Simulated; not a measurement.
**CH6O3Si: relaxing the atoms, batch in weak fields and harmonic vibrations**

Aim: for CH6O3Si, 4 runs in a chain (relaxing the atoms, batch in weak fields and harmonic vibrations).

Program: an electronic-structure code. Level of theory: DFT B3LYP+D3(BJ), Gaussian basis def2-SVP, and further levels as typed in the inputs. These are calculated values, not measurements.

## Step 1: The structure to begin with

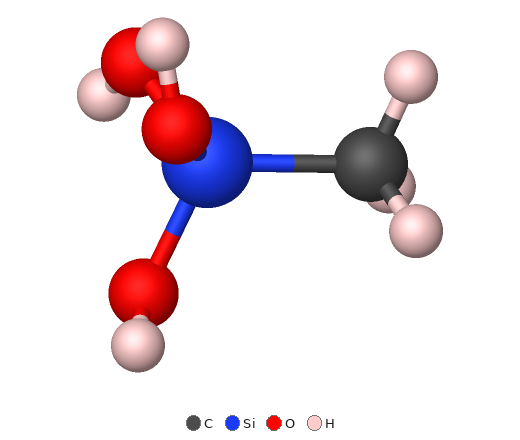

The starting structure, seen from a chosen angle (carbon dark grey, silicon blue, oxygen red, hydrogen pink).

Structure file:

```xyz
11

C     1.1702   -0.3202   -0.8196
Si   -0.3088    0.0845    0.2163
O    -1.7189   -0.4086   -0.4890
O    -0.4577    1.7076    0.4848
O    -0.2467   -0.6359    1.7016
H     1.1111    0.1662   -1.7981
H     2.0934    0.0132   -0.3359
H     1.2511   -1.3986   -0.9869
H    -2.0106   -1.2912   -0.2107
H    -1.0276    2.1619   -0.1558
H     0.1444   -0.0790    2.3932
```

## Step 2: Relaxing the atoms: CH6O3Si

input.yaml

```yaml
relax:
  f_tol: 0.002
  max_steps: 200
crystal:
  periodic: [false, false, false]
  atoms:
    - { symbol: C, position_ang: [1.17018, -0.32019, -0.81962] }
    - { symbol: Si, position_ang: [-0.30882, 0.08451, 0.21633] }
    - { symbol: O, position_ang: [-1.71888, -0.40862, -0.48897] }
    - { symbol: O, position_ang: [-0.45774, 1.70765, 0.48484] }
    - { symbol: O, position_ang: [-0.24674, -0.63592, 1.70159] }
    - { symbol: H, position_ang: [1.11112, 0.16624, -1.79807] }
    - { symbol: H, position_ang: [2.09343, 0.01316, -0.33592] }
    - { symbol: H, position_ang: [1.25115, -1.39858, -0.98691] }
    - { symbol: H, position_ang: [-2.01056, -1.29121, -0.21065] }
    - { symbol: H, position_ang: [-1.02759, 2.16191, -0.15579] }
    - { symbol: H, position_ang: [0.14444, -0.07895, 2.39316] }
basis:
  gaussian: { orbitals: def2-SVP }
hamiltonian:
  xc: { name: B3LYP }
  dispersion: d3bj
```

Run with:

```console
$ dft run input.yaml --threads 1 --pin off --max-ram 8192MiB --backend cpu --events-out ev --progress --plain --runs-dir out
```

Standard output, shortened:

```text
[...]
Functional definition: B3LYP
[...]
1074 factors; integrals over basis functions are off by at most 3.9e-4 eV
[...]
mean field -15150.03903301 eV, -556.7536653979 hartree, gradient 8.3e-5 eV, S^2 0.000000; 0 other end points of the search recorded, 0 dependent functions left out
[...]
reference -15150.03925485 eV, -556.7536735504 hartree; 25, 25 occupied and 79, 79 virtual orbitals, 1074 factors
relax step   1: F+E_penalty+E_count = -15150.39862876 eV  Δ(F+E_penalty+E_count) = +0.000e0 eV  max|allowed force component| = 5.642e-1 eV/Å  Δτ_max = 0.0000 Å  (24 SCF iters, accepted)
[...]
relax step   4: F+E_penalty+E_count = -15150.47295855 eV  Δ(F+E_penalty+E_count) = -2.806e-2 eV  max|allowed force component| = 1.171e-1 eV/Å  Δτ_max = 0.1199 Å  (28 SCF iters, accepted)
[...]
relax step   7: F+E_penalty+E_count = -15150.48946987 eV  Δ(F+E_penalty+E_count) = -7.149e-3 eV  max|allowed force component| = 4.130e-1 eV/Å  Δτ_max = 0.0977 Å  (26 SCF iters, accepted)
[...]
relax step  10: F+E_penalty+E_count = -15150.49987843 eV  Δ(F+E_penalty+E_count) = -4.652e-5 eV  max|allowed force component| = 6.051e-3 eV/Å  Δτ_max = 0.0086 Å  (21 SCF iters, accepted)
[...]
relax step  11: F+E_penalty+E_count = -15150.49988672 eV  Δ(F+E_penalty+E_count) = -8.292e-6 eV  max|allowed force component| = 5.353e-4 eV/Å  Δτ_max = 0.0023 Å  (19 SCF iters, accepted)
[...]
relax step  12: F+E_penalty+E_count = -15150.49988825 eV  Δ(F+E_penalty+E_count) = -1.524e-6 eV  max|allowed force component| = 4.811e-4 eV/Å  Δτ_max = 0.0026 Å  (19 SCF iters, accepted)
1074 factors; integrals over basis functions are off by at most 4.0e-4 eV
mean field -15150.14240453 eV, -556.7574642311 hartree, gradient 4.1e-5 eV, S^2 0.000000; 1 other end points of the search recorded, 0 dependent functions left out
[...]
reference -15150.14263394 eV, -556.7574726618 hartree; 25, 25 occupied and 79, 79 virtual orbitals, 1074 factors
Total energy: -15150.50011766 eV, -556.7706099461 hartree
Atom 0 at     1.245813    -0.340880    -0.872586 Å, force     0.000211    -0.000056    -0.000130 eV/Å
Atom 1 at    -0.234321     0.064214     0.164151 Å, force    -0.000481     0.000137     0.000330 eV/Å
Atom 2 at    -1.626383    -0.464946    -0.584430 Å, force     0.000228     0.000262    -0.000133 eV/Å
Atom 3 at    -0.345708     1.711382     0.393522 Å, force     0.000290    -0.000211     0.000129 eV/Å
Atom 4 at    -0.116007    -0.674717     1.653506 Å, force    -0.000055    -0.000183    -0.000338 eV/Å
Atom 5 at     1.095758    -0.008246    -1.911633 Å, force    -0.000005    -0.000072     0.000066 eV/Å
Atom 6 at     2.145283     0.157069    -0.477891 Å, force    -0.000062    -0.000006    -0.000068 eV/Å
Atom 7 at     1.429031    -1.426760    -0.881501 Å, force     0.000031     0.000082     0.000024 eV/Å
Atom 8 at    -2.188627    -1.032746    -0.044754 Å, force     0.000013    -0.000120     0.000185 eV/Å
Atom 9 at    -1.194414     2.099916     0.151634 Å, force    -0.000184    -0.000048    -0.000103 eV/Å
Atom 10 at    -0.210433    -0.084286     2.409973 Å, force     0.000013     0.000215     0.000039 eV/Å
Dipole moment:    -0.259277     0.070689     0.181586 e Å
```

It took 55 s on 1 thread of Intel Xeon at 2.30GHz, shared host; peak memory 0.25 GiB.

Step by step:

```
step  energy from step 1 (eV)  largest force component (eV/Å)
   1                   0.0000                          0.5642
   2                  -0.0299                          0.2283
   3                  -0.0463                          0.0948
   4                  -0.0743                          0.1171
   5                  -0.0672                          0.7110
   6                  -0.0837                          0.0658
   7                  -0.0908                          0.4130
   8                  -0.0998                          0.2216
   9                  -0.1012                          0.0309
  10                  -0.1012                          0.0061
  11                  -0.1013                          0.0005
  12                  -0.1013                          0.0005
```

Step 1 is the start. Step 5 was tried and not accepted.

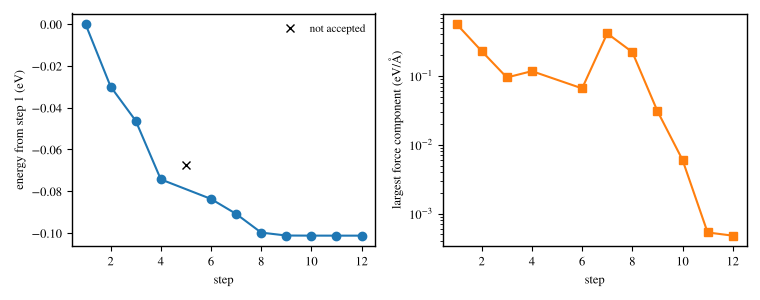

Energy and largest force along the relaxation.

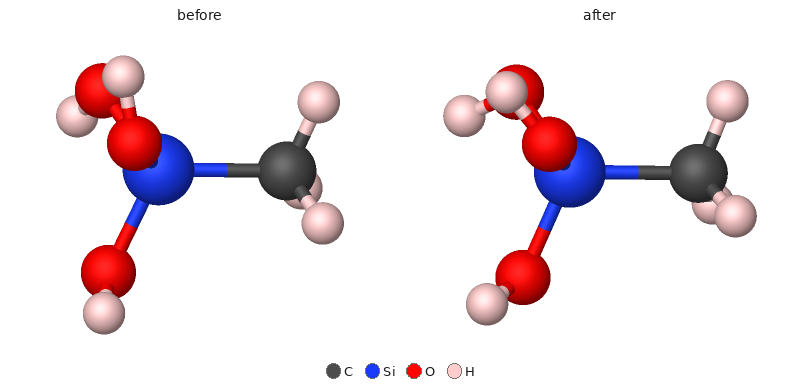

Before and after, at one scale.

Before: Bond lengths: C1–Si2 1.851 Å, Si2–O3 1.652 Å, Si2–O4 1.652 Å, Si2–O5 1.652 Å, C1–H6 1.094 Å, C1–H7 1.094 Å, C1–H8 1.094 Å, O3–H9 0.970 Å, O4–H10 0.970 Å, O5–H11 0.970 Å. Angles (14 of 15 angles, heavy atoms first): C1–Si2–O3 112.2°, C1–Si2–O4 112.2°, C1–Si2–O5 112.2°, O3–Si2–O4 106.6°, O3–Si2–O5 106.6°, O4–Si2–O5 106.6°, Si2–C1–H6 111.1°, Si2–C1–H7 111.1°, Si2–C1–H8 111.1°, Si2–O3–H9 113.9°, Si2–O4–H10 113.9°, Si2–O5–H11 113.9°, H6–C1–H7 107.8°, H6–C1–H8 107.8°.

After: Bond lengths: C1–Si2 1.852 Å, Si2–O3 1.667 Å, Si2–O4 1.667 Å, Si2–O5 1.667 Å, C1–H6 1.101 Å, C1–H7 1.101 Å, C1–H8 1.101 Å, O3–H9 0.964 Å, O4–H10 0.964 Å, O5–H11 0.964 Å. Angles (14 of 15 angles, heavy atoms first): C1–Si2–O3 110.3°, C1–Si2–O4 110.3°, C1–Si2–O5 110.3°, O3–Si2–O4 108.6°, O3–Si2–O5 108.7°, O4–Si2–O5 108.7°, Si2–C1–H6 110.7°, Si2–C1–H7 110.7°, Si2–C1–H8 110.7°, Si2–O3–H9 115.0°, Si2–O4–H10 115.0°, Si2–O5–H11 115.0°, H6–C1–H7 108.2°, H6–C1–H8 108.2°.

## Step 3: Relaxing the atoms: PBE0+D3(BJ), Gaussian basis def2-TZVP

It takes the final geometry of step 2.

input.yaml

```yaml
relax:
  f_tol: 0.001
  max_steps: 200
crystal:
  periodic: [false, false, false]
  atoms:
    - { symbol: C, position_ang: [1.24581287, -0.34087999, -0.87258586] }
    - { symbol: Si, position_ang: [-0.23432076, 0.06421377, 0.16415122] }
    - { symbol: O, position_ang: [-1.62638334, -0.46494561, -0.58443037] }
    - { symbol: O, position_ang: [-0.3457085, 1.7113819, 0.39352198] }
    - { symbol: O, position_ang: [-0.11600702, -0.67471745, 1.65350564] }
    - { symbol: H, position_ang: [1.09575793, -0.00824634, -1.91163336] }
    - { symbol: H, position_ang: [2.14528251, 0.15706916, -0.47789108] }
    - { symbol: H, position_ang: [1.42903109, -1.42675958, -0.88150081] }
    - { symbol: H, position_ang: [-2.18862748, -1.03274626, -0.04475415] }
    - { symbol: H, position_ang: [-1.19441423, 2.09991648, 0.1516339] }
    - { symbol: H, position_ang: [-0.21043309, -0.08428608, 2.4099729] }
basis:
  gaussian: { orbitals: def2-TZVP }
hamiltonian:
  xc: pbe0
  dispersion: d3bj
```

Run with:

```console
$ dft run input.yaml --threads 1 --pin off --max-ram 8192MiB --backend cpu --events-out ev --progress --plain --runs-dir out
```

Standard output, shortened:

```text
[...]
Functional definition: PBE0
[...]
1165 factors; their error is unknown
[...]
mean field -15150.57375094 eV, -556.7733159194 hartree, gradient 4.8e-5 eV, S^2 0.000000; 0 other end points of the search recorded, 0 dependent functions left out
[...]
reference -15150.57377980 eV, -556.7733169799 hartree; 25, 25 occupied and 172, 172 virtual orbitals, 1165 factors
relax step   1: F+E_penalty+E_count = -15150.75125534 eV  Δ(F+E_penalty+E_count) = +0.000e0 eV  max|allowed force component| = 5.481e-1 eV/Å  Δτ_max = 0.0000 Å  (27 SCF iters, accepted)
[...]
relax step   3: F+E_penalty+E_count = -15150.78347388 eV  Δ(F+E_penalty+E_count) = -7.672e-3 eV  max|allowed force component| = 3.986e-2 eV/Å  Δτ_max = 0.0111 Å  (31 SCF iters, accepted)
[...]
Atom 1 at    -0.242537     0.066407     0.169809 Å, force     0.000007     0.000054    -0.000022 eV/Å
Atom 2 at    -1.611111    -0.464496    -0.570369 Å, force     0.000033    -0.000043     0.000142 eV/Å
Atom 3 at    -0.350761     1.692503     0.386110 Å, force    -0.000070    -0.000054    -0.000051 eV/Å
Atom 4 at    -0.116447    -0.659149     1.639635 Å, force    -0.000093     0.000052     0.000013 eV/Å
Atom 5 at     1.095078     0.024936    -1.883178 Å, force    -0.000005     0.000071     0.000055 eV/Å
Atom 6 at     2.127806     0.128970    -0.449217 Å, force     0.000011    -0.000046     0.000054 eV/Å
Atom 7 at     1.390234    -1.416240    -0.898542 Å, force    -0.000039    -0.000030    -0.000064 eV/Å
Atom 8 at    -2.164516    -1.052636    -0.055337 Å, force     0.000099     0.000017    -0.000038 eV/Å
Atom 9 at    -1.178778     2.095735     0.123017 Å, force     0.000079    -0.000041    -0.000021 eV/Å
Atom 10 at    -0.178983    -0.079462     2.399553 Å, force     0.000065    -0.000020    -0.000125 eV/Å
Dipole moment:    -0.239195     0.065343     0.167718 e Å
```

Wall time 99 s (1 thread of Intel Xeon at 2.30GHz, shared host); peak memory 0.48 GiB.

The steps of the relaxation:

```
step  E - E(step 1) (eV)  largest force component (eV/Å)
   1              0.0000                          0.5481
   2             -0.0245                          0.3593
   3             -0.0322                          0.0399
   4             -0.0325                          0.0308
   5             -0.0313                          0.2585
   6             -0.0331                          0.0124
   7             -0.0333                          0.0087
   8             -0.0333                          0.0154
   9             -0.0333                          0.0014
  10             -0.0333                          0.0001
```

Step 1 is the start. Step 5 was tried and not accepted.

Before: Bond lengths: C1–Si2 1.852 Å, Si2–O3 1.667 Å, Si2–O4 1.667 Å, Si2–O5 1.667 Å, C1–H6 1.101 Å, C1–H7 1.101 Å, C1–H8 1.101 Å, O3–H9 0.964 Å, O4–H10 0.964 Å, O5–H11 0.964 Å. Angles (14 of 15 angles, heavy atoms first): C1–Si2–O3 110.3°, C1–Si2–O4 110.3°, C1–Si2–O5 110.3°, O3–Si2–O4 108.6°, O3–Si2–O5 108.7°, O4–Si2–O5 108.7°, Si2–C1–H6 110.7°, Si2–C1–H7 110.7°, Si2–C1–H8 110.7°, Si2–O3–H9 115.0°, Si2–O4–H10 115.0°, Si2–O5–H11 115.0°, H6–C1–H7 108.2°, H6–C1–H8 108.2°.

After: Bond lengths: C1–Si2 1.842 Å, Si2–O3 1.644 Å, Si2–O4 1.644 Å, Si2–O5 1.644 Å, C1–H6 1.092 Å, C1–H7 1.092 Å, C1–H8 1.092 Å, O3–H9 0.958 Å, O4–H10 0.958 Å, O5–H11 0.958 Å. Angles (14 of 15 angles, heavy atoms first): C1–Si2–O3 110.0°, C1–Si2–O4 110.0°, C1–Si2–O5 110.0°, O3–Si2–O4 108.9°, O3–Si2–O5 108.9°, O4–Si2–O5 108.9°, Si2–C1–H6 110.6°, Si2–C1–H7 110.6°, Si2–C1–H8 110.6°, Si2–O3–H9 115.9°, Si2–O4–H10 115.9°, Si2–O5–H11 115.9°, H6–C1–H7 108.3°, H6–C1–H8 108.3°.

## Step 4: Batch in weak fields

It takes final geometries of earlier steps.

input.yaml

```yaml
hamiltonian:
  xc: pbe0
  dispersion: d3bj
batch:
  members: [f0p.yaml, f0m.yaml, f1p.yaml, f1m.yaml, f2p.yaml, f2m.yaml]
output:
  forces: true
scf:
  lower_state_search: "off"
# f0m.yaml, one of 6 members:
crystal:
  periodic: [false, false, false]
  atoms:
    - { symbol: C, position_ang: [1.23000712, -0.33656848, -0.86149072] }
    - { symbol: Si, position_ang: [-0.24253705, 0.06640694, 0.16980948] }
    - { symbol: O, position_ang: [-1.61111091, -0.46449562, -0.57036895] }
    - { symbol: O, position_ang: [-0.35076128, 1.69250263, 0.38610968] }
    - { symbol: O, position_ang: [-0.1164474, -0.65914902, 1.63963463] }
    - { symbol: H, position_ang: [1.09507773, 0.02493639, -1.88317824] }
    - { symbol: H, position_ang: [2.12780588, 0.12897041, -0.4492166] }
    - { symbol: H, position_ang: [1.39023379, -1.41623996, -0.89854205] }
    - { symbol: H, position_ang: [-2.16451634, -1.05263602, -0.05533698] }
    - { symbol: H, position_ang: [-1.17877816, 2.09573472, 0.1230171] }
    - { symbol: H, position_ang: [-0.1789834, -0.07946199, 2.39955265] }
basis:
  gaussian:
    orbitals: def2-TZVP
    point_charges:
      - { charge: 2.500062, position_ang: [59.999999, 0.0, -1.0e-06] }
      - { charge: -2.500062, position_ang: [-60.000001, 0.0, -1.0e-06] }
```

Standard output, shortened:

```text
[...]
[... 1 set-up line as earlier in the session ...]
[...]
Member 0: Total energy: -15150.77987696 eV, -556.7808909107 hartree
Member 0: Atom 0 at     1.230007    -0.336568    -0.861491 Å, force    -0.009359     0.001154     0.003221 eV/Å
Member 0: Atom 1 at    -0.242537     0.066407     0.169809 Å, force     0.040956    -0.001075    -0.000597 eV/Å
Member 0: Atom 2 at    -1.611111    -0.464496    -0.570369 Å, force    -0.024270    -0.003410    -0.004208 eV/Å
Member 0: Atom 3 at    -0.350761     1.692503     0.386110 Å, force    -0.012639     0.003429     0.001795 eV/Å
Member 0: Atom 4 at    -0.116447    -0.659149     1.639635 Å, force    -0.014381    -0.000028     0.000137 eV/Å
Member 0: Atom 5 at     1.095078     0.024936    -1.883178 Å, force     0.001681     0.000156    -0.000274 eV/Å
Member 0: Atom 6 at     2.127806     0.128970    -0.449217 Å, force    -0.000932    -0.001035    -0.000581 eV/Å
[...]
Member 5: Atom 3 at    -0.350761     1.692503     0.386110 Å, force    -0.001542     0.001295     0.013768 eV/Å
Member 5: Atom 4 at    -0.116447    -0.659149     1.639635 Å, force    -0.000033    -0.005574     0.025298 eV/Å
Member 5: Atom 5 at     1.095078     0.024936    -1.883178 Å, force    -0.000183    -0.000724     0.001483 eV/Å
Member 5: Atom 6 at     2.127806     0.128970    -0.449217 Å, force     0.001217     0.000336    -0.001311 eV/Å
Member 5: Atom 7 at     1.390234    -1.416240    -0.898542 Å, force    -0.000096     0.000163    -0.001665 eV/Å
Member 5: Atom 8 at    -2.164516    -1.052636    -0.055337 Å, force    -0.000738    -0.000891    -0.005152 eV/Å
Member 5: Atom 9 at    -1.178778     2.095735     0.123017 Å, force     0.000534    -0.000083    -0.005700 eV/Å
Member 5: Atom 10 at    -0.178983    -0.079462     2.399553 Å, force    -0.000375     0.001044    -0.007131 eV/Å
Member 5: Dipole moment:    -0.238793     0.065234     0.158614 e Å
Member 5: Checks for a lower state left out: stability, starts, cluster_reference, orbital_swaps, neighbouring_geometries, increment
```

Wall time 32 s (1 thread of Intel Xeon at 2.30GHz, shared host); peak memory 0.45 GiB.

## Step 5: Harmonic vibrations

It takes the final geometry of step 4.

Changes to input.yaml since step 4:

```diff
@@ -1,11 +1 @@
-hamiltonian:
-  xc: pbe0
-  dispersion: d3bj
-batch:
-  members: [f0p.yaml, f0m.yaml, f1p.yaml, f1m.yaml, f2p.yaml, f2m.yaml]
-output:
-  forces: true
-scf:
-  lower_state_search: "off"
-# f0m.yaml, one of 6 members:
 crystal:
@@ -25,6 +15,6 @@
 basis:
-  gaussian:
-    orbitals: def2-TZVP
-    point_charges:
-      - { charge: 2.500062, position_ang: [59.999999, 0.0, -1.0e-06] }
-      - { charge: -2.500062, position_ang: [-60.000001, 0.0, -1.0e-06] }
+  gaussian: { orbitals: def2-TZVP }
+hamiltonian:
+  xc: pbe0
+  dispersion: d3bj
+phonons: {}
```

Run with:

```console
$ dft run input.yaml --threads 1 --pin off --max-ram 8192MiB --backend cpu --events-out ev --progress --plain --runs-dir out
```

Standard output, shortened:

```text
[...]
[... 1 set-up line as earlier in the session ...]
[...]
1165 factors; their error is unknown
[...]
mean field -15150.60580173 eV, -556.7744937642 hartree, gradient 2.7e-5 eV, S^2 0.000000; 0 other end points of the search recorded, 0 dependent functions left out
[...]
reference -15150.60583034 eV, -556.7744948156 hartree; 25, 25 occupied and 172, 172 virtual orbitals, 1165 factors
[...]
1165 factors; their error is unknown
mean field -15150.60568207 eV, -556.7744893668 hartree, gradient 1.2e-6 eV, S^2 0.000000; 0 other end points of the search recorded, 0 dependent functions left out
[...]
reference -15150.60571068 eV, -556.7744904182 hartree; 25, 25 occupied and 172, 172 virtual orbitals, 1165 factors
[...]
1165 factors; their error is unknown
[...]
1165 factors; their error is unknown
mean field -15150.60579771 eV, -556.7744936164 hartree, gradient 1.2e-6 eV, S^2 0.000000; 0 other end points of the search recorded, 0 dependent functions left out
[...]
reference -15150.60582632 eV, -556.7744946678 hartree; 25, 25 occupied and 172, 172 virtual orbitals, 1165 factors
[...]
1165 factors; their error is unknown
mean field -15150.60577941 eV, -556.7744929438 hartree, gradient 1.2e-6 eV, S^2 0.000000; 0 other end points of the search recorded, 0 dependent functions left out
[...]
reference -15150.60580802 eV, -556.7744939952 hartree; 25, 25 occupied and 172, 172 virtual orbitals, 1165 factors
[...]
1165 factors; their error is unknown
mean field -15150.60577760 eV, -556.7744928774 hartree, gradient 1.2e-6 eV, S^2 0.000000; 0 other end points of the search recorded, 0 dependent functions left out
[...]
reference -15150.60580621 eV, -556.7744939288 hartree; 25, 25 occupied and 172, 172 virtual orbitals, 1165 factors
[...]
1165 factors; their error is unknown
```

## Step 6: More of the same log

Output, continued, shortened:

```text
mean field -15150.60578038 eV, -556.7744929794 hartree, gradient 1.2e-6 eV, S^2 0.000000; 0 other end points of the search recorded, 0 dependent functions left out
[...]
reference -15150.60580899 eV, -556.7744940308 hartree; 25, 25 occupied and 172, 172 virtual orbitals, 1165 factors
[...]
1165 factors; their error is unknown
[...]
mean field -15150.60569810 eV, -556.7744899557 hartree, gradient 1.2e-6 eV, S^2 0.000000; 0 other end points of the search recorded, 0 dependent functions left out
[...]
reference -15150.60572670 eV, -556.7744910070 hartree; 25, 25 occupied and 172, 172 virtual orbitals, 1165 factors
[...]
1165 factors; their error is unknown
mean field -15150.60571920 eV, -556.7744907311 hartree, gradient 1.2e-6 eV, S^2 0.000000; 0 other end points of the search recorded, 0 dependent functions left out
[...]
reference -15150.60574781 eV, -556.7744917826 hartree; 25, 25 occupied and 172, 172 virtual orbitals, 1165 factors
[...]
WARN: phonons: modes at or below zero, which the zero-point energy, F, S and C_V leave out: 2, the lowest at -64.71 cm⁻¹. A minimum has none, and a first-order saddle one
[...]
Atom 3 at    -0.350761     1.692503     0.386110 Å, force    -0.000069    -0.000056    -0.000051 eV/Å
Atom 4 at    -0.116447    -0.659149     1.639635 Å, force    -0.000092     0.000053     0.000013 eV/Å
Atom 5 at     1.095078     0.024936    -1.883178 Å, force    -0.000006     0.000071     0.000055 eV/Å
Atom 6 at     2.127806     0.128970    -0.449217 Å, force     0.000009    -0.000044     0.000054 eV/Å
Atom 7 at     1.390234    -1.416240    -0.898542 Å, force    -0.000038    -0.000031    -0.000064 eV/Å
Atom 8 at    -2.164516    -1.052636    -0.055337 Å, force     0.000099     0.000018    -0.000038 eV/Å
Atom 9 at    -1.178778     2.095735     0.123017 Å, force     0.000079    -0.000037    -0.000020 eV/Å
Atom 10 at    -0.178983    -0.079462     2.399553 Å, force     0.000064    -0.000019    -0.000127 eV/Å
Dipole moment:    -0.239195     0.065344     0.167718 e Å
Vibrations: -64.71 -63.20 156.17 243.90 244.08 303.20 312.34 312.38 358.20 692.06 768.52 768.60 777.62 824.40 824.57 909.86 959.75 959.83 1288.06 1447.42 1447.51 3058.83 3145.46 3145.50 3932.00 3932.03 3934.19 cm⁻¹, zero-point energy 2.154006 eV
```

Wall time 6.2 min (1 thread of Intel Xeon at 2.30GHz, shared host); peak memory 0.48 GiB.

Harmonic frequencies from the force constants, with the masses of the commonest isotopes and rigid motions projected out (i: imaginary):

```csv
mode,cm⁻¹,IR (km/mol)
1,65i,61.6
2,63i,61.0
3,156,0.7
4,244,9.1
5,244,9.0
6,303,181.2
7,312,10.1
8,313,10.2
9,358,37.6
10,692,10.8
11,769,52.3
12,769,51.9
13,778,73.0
14,825,153.1
15,825,153.4
16,911,103.9
17,961,239.4
18,961,239.9
19,1288,48.1
20,1448,2.7
21,1448,2.6
22,3059,0.8
23,3146,5.8
24,3146,5.8
25,3932,89.3
26,3932,90.2
27,3935,109.0
```

## Step 7: The runs side by side

```
step                                  level  energy above the lowest (eV)  charge  2S+1 typed  ⟨S²⟩  dipole (D)     time
   2  B3LYP+D3(BJ), Gaussian basis def2-SVP                           n/a       0           1  0.00        1.56     55 s
   3  PBE0+D3(BJ), Gaussian basis def2-TZVP                         0.000       0           1  0.00        1.44     99 s
   5  PBE0+D3(BJ), Gaussian basis def2-TZVP                         0.000       0           1  0.00        1.44  6.2 min
```

Energies compare only among runs of one formula, size, charge, level and basis; each such set counts from its lowest member.

```
                     quantity             value
 mean polarisability (step 4)           6.57 Å³
harmonic frequencies (step 5)  -65 to 3935 cm⁻¹
   zero-point energy (step 5)          2.154 eV
```

In words: In step 5 2 modes are imaginary, so this is neither a minimum nor a transition state.
